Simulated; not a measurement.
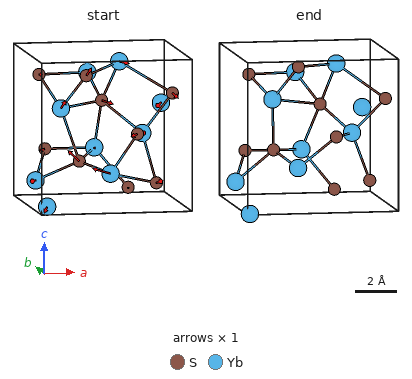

The structure of an amorphous cell of composition YbS (coarse preliminary run) before (left) and after (right) a relaxation, at one scale. The red arrows give the displacements (the part carried along by the change of the cell is left out), at their true length.

Style: ball-and-stick. Shown: the cell of the calculation, slightly off an axis.

Level of theory: DFT PBEsol, scalar-relativistic, plane waves, PAW. (plane-wave cutoff 420 eV; k-point mesh 1 × 1 × 1; occupations gaussian; smearing width 0.05 eV; no spin polarisation; cell relaxed at fixed shape; force threshold 0.05 eV/Å; at most 45 steps)

### Summarise the run.

A Yb atom moves most relative to the cell: 0.98 Å along [−3 1 1]. By element the largest moves are Yb 0.98 Å, S 0.82 Å. The volume changes by +0.9 %, with a = b = c 7.654 → 7.677 Å (+0.3 %). Near-neighbour distances that change, for instance: S–Yb 2.707 → 4.064 Å, Yb–Yb 3.394 → 4.036 Å, Yb–Yb 4.009 → 3.592 Å, S–Yb 3.040 → 2.629 Å. Bonds break, among them: S–Yb (2.71 → 4.06 Å). Among the angles between lasting bonds that change: S–Yb–S 167.1° → 130.8°, Yb–S–Yb 96.7° → 131.2°, S–Yb–S 146.5° → 173.0°. The energy falls by 123 meV per atom in 9 accepted moves (11 points after the start). Largest force component: 1.5 eV/Å at the start, 0.043 eV/Å at the end. The pressure goes from 0.70 to −0.02 GPa. The line search rejected the trial step at point 7 of the run. The SCF was repeated once at an unchanged geometry on a basis and grid sized afresh for the cell, which shifted the energy by 0.1 meV per atom at most. The run may lie on a higher electronic state than the lowest, so the end point isn't shown to be the ground-state structure.

Limits of the set-up: the periodic images lie only 7.7 Å apart, so the values are limited by the cell's size; 4f states are treated without a Hubbard U.

The PBEsol cell relaxation behind this (18 atoms in its input) took 44 s of wall time on 8 threads of Arm Neoverse V1, with a peak memory of 0.64 GiB. Command: `dft run input.yaml --threads 8 --pin off --max-ram 14336MiB --backend cpu --events-out ev --progress --plain --runs-dir out`. The host was shared with other jobs. The program was a development build.
